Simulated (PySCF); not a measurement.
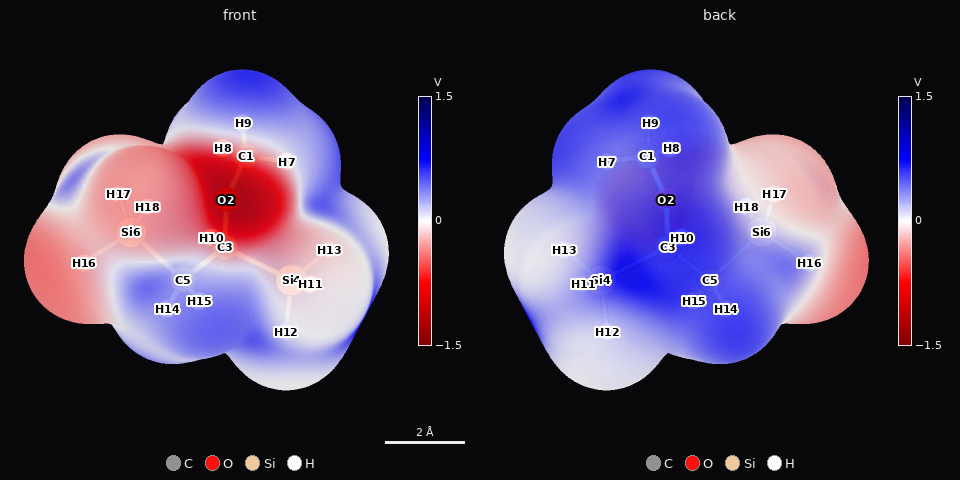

*C$_{3}$H$_{12}$OSi$_{2}$. The electrostatic potential painted on the density surface at 0.001 e/bohr³, seen from the front and from behind; the colour scale runs from red (negative) to blue (positive).*

Geometry: GFN2-xTB.

Method: PBE0/pcSseg-1, SCF density, gas phase, non-relativistic in PySCF 2.14.0.

```yaml
atoms:
  - { symbol: C, position_ang: [-0.8816, 1.8448, 0.6295] }
  - { symbol: O, position_ang: [-0.2086, 0.9306, -0.1844] }
  - { symbol: C, position_ang: [-0.2600, -0.4327, 0.2589] }
  - { symbol: Si, position_ang: [-1.9003, -1.2596, -0.2736] }
  - { symbol: C, position_ang: [0.9695, -1.0823, -0.3601] }
  - { symbol: Si, position_ang: [2.3318, 0.2510, -0.3932] }
  - { symbol: H, position_ang: [-1.9579, 1.6417, 0.6625] }
  - { symbol: H, position_ang: [-0.4916, 1.8286, 1.6555] }
  - { symbol: H, position_ang: [-0.7161, 2.8306, 0.1971] }
  - { symbol: H, position_ang: [-0.1400, -0.4380, 1.3539] }
  - { symbol: H, position_ang: [-2.0721, -1.0214, -1.7042] }
  - { symbol: H, position_ang: [-1.8077, -2.6870, 0.0311] }
  - { symbol: H, position_ang: [-3.0316, -0.6912, 0.4659] }
  - { symbol: H, position_ang: [1.2522, -1.9681, 0.2061] }
  - { symbol: H, position_ang: [0.7545, -1.4068, -1.3783] }
  - { symbol: H, position_ang: [3.6097, -0.4563, -0.5722] }
  - { symbol: H, position_ang: [2.3859, 0.9423, 0.8963] }
  - { symbol: H, position_ang: [2.1552, 1.1803, -1.5026] }
```

Describe the electrostatic potential map.

The most negative region (about −1.1 V) lies over O2, the most positive (about +0.7 V) over Si4. O2 is a likely acceptor of a hydrogen bond.

Time and hardware: the PBE0/pcSseg-1 NMR shielding run behind this (18 atoms in its input) needed 48 s on one thread of Intel Xeon Platinum 8259CL, with a peak memory of 0.98 GiB. The host was shared, so the time is rough.
